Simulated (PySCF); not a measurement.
# Run report: C3H8ClO2Si, geometry relaxation

The run: geometry relaxation of C3H8ClO2Si, multiplicity 2. Method and program: PBE0-D3(BJ)/def2-SVP geometry optimisation, gas phase (PySCF 2.14.0).

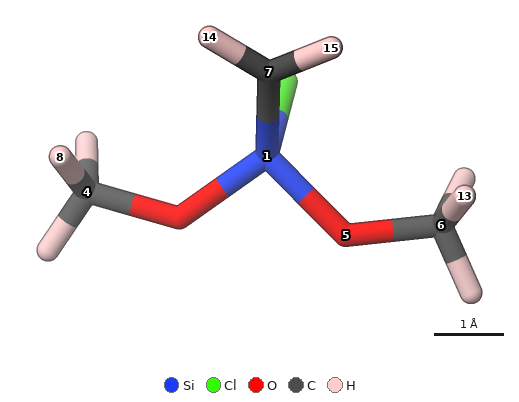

Figure 1. The starting structure (stick view, seen at a tilt; atoms are numbered from 1 in the order of the input).

## The input
```
{"job": {"xc": "PBE0", "basis": "def2-SVP", "d3": "d3bj", "grid": 2, "kind": "geom", "shake": 0.01}, "charge": 0, "multiplicity": 2}
Si    -0.124415    -0.129814    -0.066435
Cl    -1.529863    -1.080302    -1.242528
O      1.321904    -0.538643    -0.527528
C      1.916424    -1.820982    -0.561953
O     -0.106280     1.451900    -0.475211
C     -1.151059     2.389099    -0.404289
C     -0.589315    -0.482410     1.688750
H      2.082507    -2.186684     0.448306
H      1.208559    -2.511366    -1.048930
H      2.824824    -1.772256    -1.089784
H     -2.055977     1.991302    -0.873848
H     -0.817013     3.288023    -0.912322
H     -1.410049     2.638050     0.627219
H     -0.251528    -1.344763     2.217407
H     -1.329644     0.083475     2.235817
```

The first line tells a small driver script what to run in PySCF; the rest is the geometry in Å.

Run on 1 CPU thread, shared host.

Command:
```bash
OMP_NUM_THREADS=1 python <driver script> task.json out
```

## The program's output
```
step   0  E = -1018.32746023  max force = 0.052008
step   1  E = -1018.33625429  max force = 0.006024
step   2  E = -1018.33643159  max force = 0.003211
step   3  E = -1018.33652658  max force = 0.001623
step   4  E = -1018.33657521  max force = 0.001174
step   5  E = -1018.33658699  max force = 0.000925
step   6  E = -1018.33659451  max force = 0.000421
optimisation converged
```

## Trajectory as extended XYZ (Å, eV, eV/Å), 7 frames, from step=0 to step=6
```
15
Properties=species:S:1:pos:R:3:forces:R:3 step=0 energy=-27710.10161
Si   -0.1244   -0.1298   -0.0664   -1.9460   1.0582   0.8111
Cl   -1.5299   -1.0803   -1.2425   -0.2728  -0.2514  -0.1849
O     1.3219   -0.5386   -0.5275    2.6744  -1.3074  -0.4674
C     1.9164   -1.8210   -0.5619   -2.3460   0.4112   0.5779
O    -0.1063    1.4519   -0.4752   -0.3935   0.5468   0.2539
C    -1.1511    2.3891   -0.4043    0.3381  -0.7978   0.0300
C    -0.5893   -0.4824    1.6887    0.1261   0.5601  -0.9734
H     2.0825   -2.1867    0.4483    0.2824  -0.2072   0.4901
H     1.2086   -2.5114   -1.0489    0.2533  -0.2238  -0.1698
H     2.8248   -1.7723   -1.0898    1.5254   0.0670  -0.9171
H    -2.0560    1.9913   -0.8739   -0.2852   0.0568  -0.2962
H    -0.8170    3.2880   -0.9123   -0.0289   0.4505  -0.2509
H    -1.4101    2.6380    0.6272    0.0023   0.1642   0.4311
H    -0.2515   -1.3448    2.2174    0.4447  -0.9278   0.4964
H    -1.3296    0.0835    2.2358   -0.3745   0.4006   0.1693
15
Properties=species:S:1:pos:R:3:forces:R:3 step=1 energy=-27710.34091
Si   -0.0952   -0.0706   -0.1035   -0.3098   0.0201   0.0349
Cl   -1.4987   -1.0561   -1.2975    0.0672   0.0589   0.0606
O     1.3935   -0.5857   -0.5226    0.1326   0.1333  -0.0301
C     1.8899   -1.8903   -0.5346    0.0365  -0.0421  -0.0068
O    -0.1349    1.5284   -0.4644    0.1200  -0.1505   0.0363
C    -1.2184    2.4055   -0.3794   -0.0900   0.1101  -0.0103
C    -0.5184   -0.4347    1.6458   -0.0715   0.0094   0.0110
H     2.0550   -2.2765    0.4869    0.0042   0.0027   0.0129
H     1.2123   -2.5826   -1.0614   -0.0238  -0.0229  -0.0349
H     2.8563   -1.8818   -1.0579    0.0353  -0.0686  -0.0075
H    -2.1164    2.0083   -0.8858    0.0366  -0.0143  -0.0193
H    -0.9375    3.3534   -0.8660   -0.0392  -0.0511   0.0244
H    -1.4886    2.6306    0.6690    0.0294  -0.0195  -0.0075
H    -0.1519   -1.3199    2.1781    0.0393   0.0179  -0.0387
H    -1.2587    0.1477    2.2069    0.0332   0.0165  -0.0251
15
Properties=species:S:1:pos:R:3:forces:R:3 step=2 energy=-27710.34574
Si   -0.0910   -0.0651   -0.0941   -0.1651  -0.0115  -0.0041
Cl   -1.4912   -1.0419   -1.2922    0.0277   0.0152   0.0237
O     1.4022   -0.5776   -0.5134    0.1461   0.0136  -0.0245
C     1.8870   -1.8899   -0.5403   -0.0596  -0.0333   0.0098
O    -0.1258    1.5315   -0.4525    0.0904   0.0154  -0.0016
C    -1.2210    2.3975   -0.3813   -0.0743  -0.0011   0.0035
C    -0.5180   -0.4240    1.6525   -0.0207  -0.0311  -0.0027
H     2.0332   -2.2917    0.4785    0.0041  -0.0020  -0.0005
H     1.2044   -2.5657   -1.0848    0.0041   0.0005  -0.0056
H     2.8608   -1.8980   -1.0515   -0.0005   0.0194  -0.0018
H    -2.1008    1.9886   -0.9088    0.0034   0.0034  -0.0045
H    -0.9482    3.3519   -0.8555    0.0076  -0.0081   0.0011
H    -1.5106    2.6077    0.6643    0.0030  -0.0004  -0.0034
H    -0.1404   -1.3092    2.1758    0.0107   0.0135   0.0160
H    -1.2523    0.1615    2.2169    0.0232   0.0063  -0.0056
15
Properties=species:S:1:pos:R:3:forces:R:3 step=3 energy=-27710.34832
Si   -0.0837   -0.0591   -0.0817   -0.0157  -0.0540  -0.0085
Cl   -1.4773   -1.0303   -1.2862   -0.0100  -0.0114  -0.0074
O     1.4145   -0.5698   -0.4991    0.0629  -0.0177   0.0021
C     1.8784   -1.8902   -0.5479   -0.0433  -0.0142  -0.0116
O    -0.1148    1.5376   -0.4360    0.0231   0.0834  -0.0014
C    -1.2255    2.3882   -0.3864   -0.0233  -0.0371  -0.0078
C    -0.5123   -0.4196    1.6635    0.0009  -0.0264  -0.0004
H     2.0029   -2.3175    0.4636   -0.0024  -0.0023  -0.0051
H     1.1943   -2.5423   -1.1199    0.0108   0.0104   0.0136
H     2.8602   -1.9026   -1.0442   -0.0084   0.0221   0.0052
H    -2.0827    1.9712   -0.9434   -0.0076   0.0030   0.0065
H    -0.9535    3.3498   -0.8441    0.0170   0.0200  -0.0057
H    -1.5452    2.5832    0.6530   -0.0098   0.0041   0.0008
H    -0.1283   -1.2971    2.1947    0.0089   0.0048   0.0079
H    -1.2388    0.1742    2.2277   -0.0031   0.0152   0.0119
15
Properties=species:S:1:pos:R:3:forces:R:3 step=4 energy=-27710.34965
Si   -0.0750   -0.0537   -0.0685    0.0604  -0.0222  -0.0058
Cl   -1.4624   -1.0223   -1.2800   -0.0216  -0.0164  -0.0188
O     1.4273   -0.5633   -0.4823   -0.0255  -0.0087   0.0203
C     1.8684   -1.8908   -0.5554   -0.0001  -0.0013  -0.0183
O    -0.1059    1.5460   -0.4174   -0.0309   0.0534   0.0063
C    -1.2312    2.3807   -0.3936    0.0249  -0.0237  -0.0181
C    -0.5038   -0.4171    1.6764    0.0062  -0.0032  -0.0044
H     1.9680   -2.3455    0.4468   -0.0027  -0.0028  -0.0015
H     1.1842   -2.5162   -1.1554    0.0032   0.0035   0.0096
H     2.8585   -1.9060   -1.0345   -0.0050   0.0069   0.0056
H    -2.0644    1.9578   -0.9815   -0.0063  -0.0001   0.0066
H    -0.9570    3.3506   -0.8328    0.0061   0.0123  -0.0005
H    -1.5860    2.5607    0.6371   -0.0090   0.0022   0.0034
H    -0.1092   -1.2879    2.2106    0.0007   0.0003   0.0083
H    -1.2231    0.1827    2.2440   -0.0004  -0.0001   0.0070
15
Properties=species:S:1:pos:R:3:forces:R:3 step=5 energy=-27710.34997
Si   -0.0722   -0.0521   -0.0631    0.0476  -0.0001  -0.0049
Cl   -1.4584   -1.0212   -1.2773   -0.0113  -0.0057  -0.0092
O     1.4305   -0.5619   -0.4752   -0.0315  -0.0071   0.0144
C     1.8654   -1.8909   -0.5588    0.0086   0.0026  -0.0098
O    -0.1049    1.5492   -0.4095   -0.0268   0.0059   0.0109
C    -1.2337    2.3794   -0.3973    0.0207  -0.0063  -0.0116
C    -0.4995   -0.4177    1.6822    0.0031   0.0057  -0.0025
H     1.9558   -2.3567    0.4392   -0.0016  -0.0003   0.0002
H     1.1823   -2.5068   -1.1694   -0.0006   0.0015   0.0024
H     2.8588   -1.9054   -1.0307   -0.0014   0.0022   0.0021
H    -2.0581    1.9556   -0.9968   -0.0027  -0.0002   0.0021
H    -0.9569    3.3523   -0.8288    0.0001   0.0022   0.0010
H    -1.6031    2.5544    0.6292   -0.0040   0.0010   0.0016
H    -0.1012   -1.2857    2.2183    0.0015  -0.0005   0.0000
H    -1.2166    0.1832    2.2516   -0.0016  -0.0010   0.0033
15
Properties=species:S:1:pos:R:3:forces:R:3 step=6 energy=-27710.35017
Si   -0.0710   -0.0518   -0.0574    0.0138   0.0164  -0.0055
Cl   -1.4575   -1.0205   -1.2734    0.0008   0.0023   0.0014
O     1.4312   -0.5617   -0.4688   -0.0216  -0.0038   0.0071
C     1.8642   -1.8906   -0.5623    0.0104   0.0040  -0.0025
O    -0.1058    1.5504   -0.4020   -0.0124  -0.0216   0.0107
C    -1.2354    2.3787   -0.4008    0.0073   0.0076  -0.0049
C    -0.4964   -0.4183    1.6882    0.0018   0.0056  -0.0004
H     1.9484   -2.3657    0.4319    0.0000   0.0008   0.0003
H     1.1830   -2.4996   -1.1815   -0.0015  -0.0004  -0.0025
H     2.8601   -1.9017   -1.0289    0.0017  -0.0031  -0.0010
H    -2.0529    1.9553   -1.0100    0.0014  -0.0008  -0.0010
H    -0.9549    3.3532   -0.8267   -0.0033  -0.0031   0.0007
H    -1.6175    2.5512    0.6217    0.0014  -0.0010  -0.0002
H    -0.0946   -1.2852    2.2236   -0.0001  -0.0001  -0.0007
H    -1.2124    0.1819    2.2599    0.0002  -0.0030  -0.0014
```

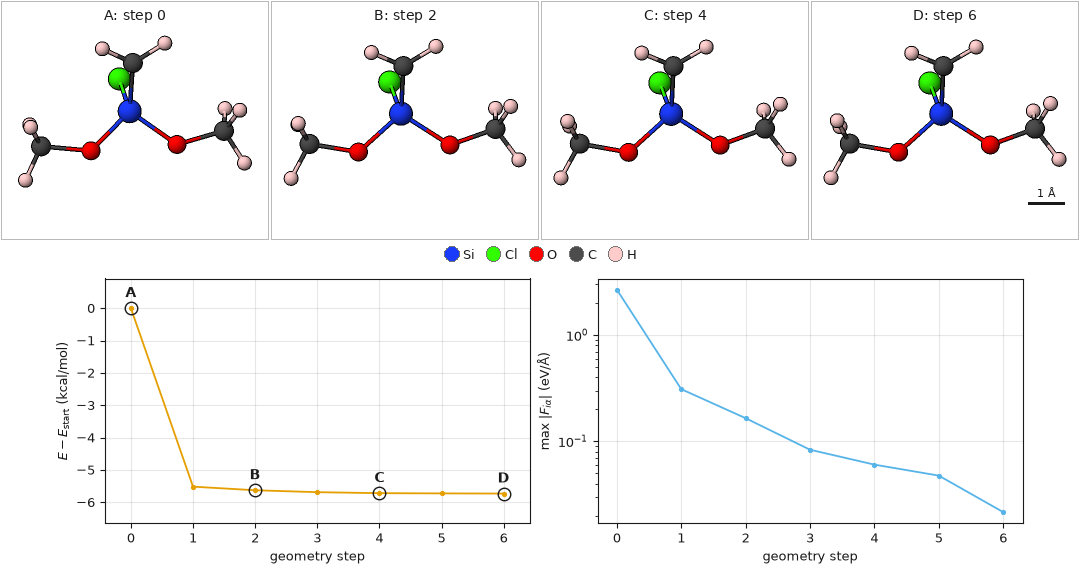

Figure 2. Frames of the relaxation (ball-and-stick view, seen at a tilt) above the curves, on which the letters mark them (steps are counted from 0).

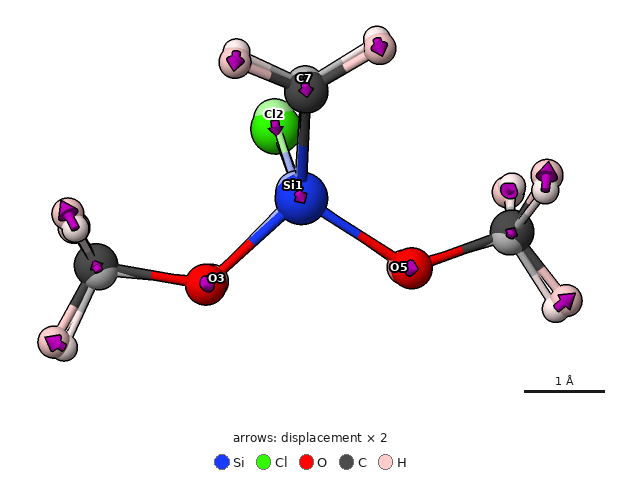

Figure 3. Start (faint) and end (solid) with the displacements as pink arrows, magnified 2 times (ball-and-stick view, seen at a tilt). The two geometries are laid on each other by the best rigid fit. The energy falls by 5.73 kcal/mol in 6 geometry steps. Largest force component: 2.7 eV/Å at the start, 0.022 eV/Å at the end. H8 moves most after the best rigid fit: 0.23 Å. By element the largest moves are H 0.23 Å, O 0.13 Å, Cl 0.11 Å, C 0.10 Å, Si 0.10 Å. Distances before and after: Si1–O3 1.572 → 1.639 Å, C4–H10 1.052 → 1.100 Å, C7–H14 1.066 → 1.095 Å, Si1–Cl2 2.064 → 2.083 Å. Among the angles that change: O3–Si1–O5 99.7° → 105.7°, O3–Si1–C7 117.4° → 112.9°, O3–C4–H9 108.0° → 111.7°. (Atoms are counted from 1 in the order of the input.)

## Summary

```csv
quantity,value
outcome,converged
total energy,−1018.336595 hartree
⟨S²⟩,0.754
dipole moment,1.78 D
point group,Cs
wall time,2.3 min
peak memory,0.78 GiB
```

Hardware used: one thread of Arm Neoverse V1. The machine was shared with other jobs.
